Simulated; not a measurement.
# CH₂F₂N₂ (SMILES N=NC(F)F): what the fields show

Input file:

```
crystal:
  periodic: [false, false, false]
  atoms:
    - symbol: C
      position_ang: [0.430420, 0.636881, -0.548495]
    - symbol: F
      position_ang: [0.161830, 0.493380, 0.758754]
    - symbol: F
      position_ang: [-0.509770, 1.430097, -1.095101]
    - symbol: N
      position_ang: [0.480945, -1.624254, -0.587925]
    - symbol: N
      position_ang: [0.415205, -0.618628, -1.300085]
    - symbol: H
      position_ang: [0.471531, -2.440357, -1.229430]
    - symbol: H
      position_ang: [1.426800, 1.100412, -0.673447]
basis:
  gaussian:
    orbitals: def2-TZVPD
hamiltonian:
  xc: {name: PBE0}
output: {forces: true, orbitals: {seedname: orbitals}}
```

Launched as:

```sh
dft run input.yaml --threads 1 --pin off --max-ram 2610MiB --events-out events.jsonl --progress --plain --runs-dir runs
```

Geometry: B3LYP-D3(BJ)/def2-SVP.

Computed with an electronic-structure code, isolated molecule in a Gaussian basis; Kohn-Sham density functional theory, functional PBE0.

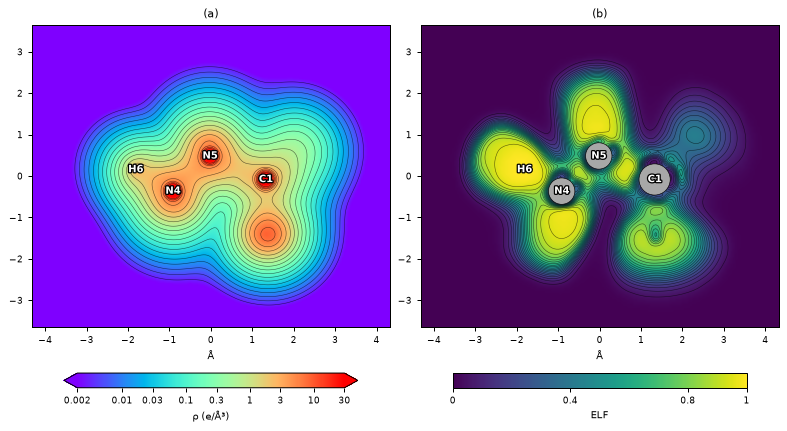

Figure 1. (a) total electron density; (b) electron localisation function on the plane of atoms N5, N4 and H6. Grey discs cover the atomic cores in the ELF map.

What does the map show?

Answer.
- Atoms in the plane: C, N and H.
- N–N (1.23 Å): ρ at the midpoint is about 3.3 e/Å³; the ELF peaks at about 0.90 between the atoms, as expected for a covalent bond.
- C–N (1.46 Å): the density is about 2 e/Å³ at the midpoint; the ELF peaks at about 0.95 between the atoms, as expected for localised, covalent bonding.
- N–H (1.04 Å): ρ is about 2.9 e/Å³ halfway; the ELF climbs to about 1 towards the hydrogen, as it does in any bond to H (an ordinary covalent bond to hydrogen).
- The ELF also peaks beside F2, N4 and N5, away from the bonds: lone-pair regions.

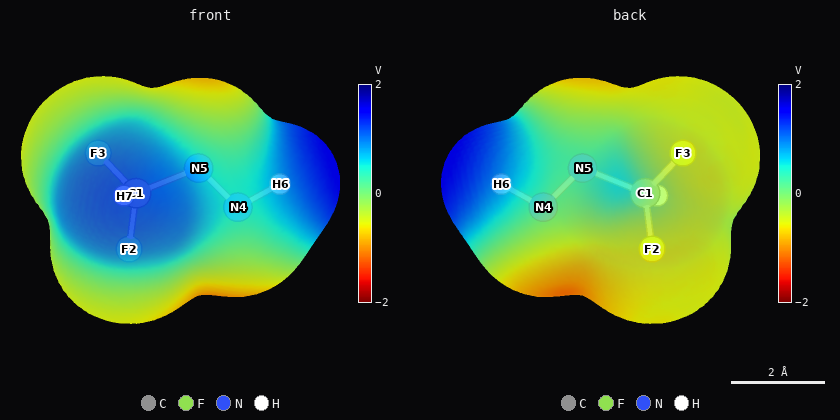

Figure 2. The molecular electrostatic potential painted on the density surface at 0.001 e/bohr³, seen from the front and from behind; the colour scale runs from red (negative) to blue (positive).

Which sites attract a positive test charge, and which a negative one?

Answer. A positive charge is drawn to the negative regions and a negative charge to the positive ones. The most negative region (about −1.1 V) lies over F2 and N4, the most positive (about +1.5 V) over H6.

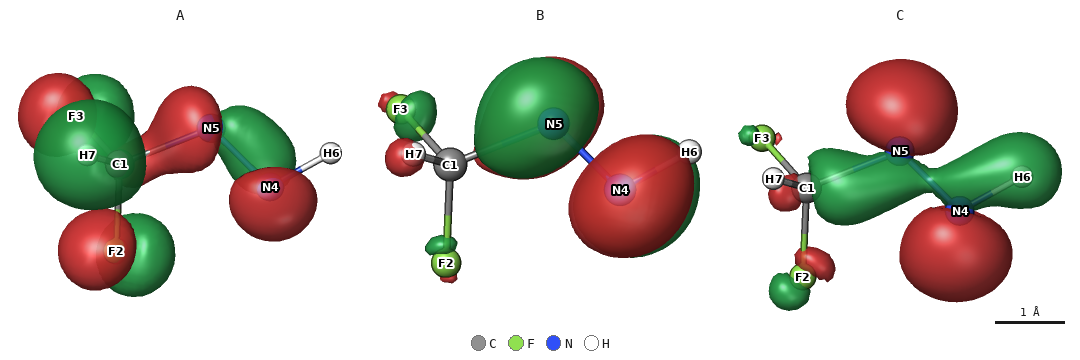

Figure 3. Three frontier orbitals at ±0.15 Å⁻³ᐟ² (green and red are the two phases), in no order.

Order the three orbitals by energy and name them.

Answer. A is the HOMO−1 (−10.87 eV). By Hirshfeld shares it lies mainly on F3 (about 20 %), F2 (about 20 %), C1 (about 15 %), H7 (about 15 %), N4 (about 10 %) and N5 (about 10 %). C is the HOMO (−7.69 eV). Its weight (Hirshfeld) is mainly on N4 (about 40 %), N5 (about 40 %), C1 (about 10 %) and H6 (about 5 %). B is the LUMO (−2.20 eV). By Hirshfeld shares it lies mainly on N4 (about 45 %), N5 (about 40 %) and C1 (about 5 %); π-antibonding (π*) across N4–N5.

What is the HOMO–LUMO gap?

Answer. 5.49 eV between the orbital energies.

Timing: the run behind this (7 atoms in its input) needed 21 s on one thread of AMD EPYC (Zen 3). The host was shared with other jobs. The program was a development build.
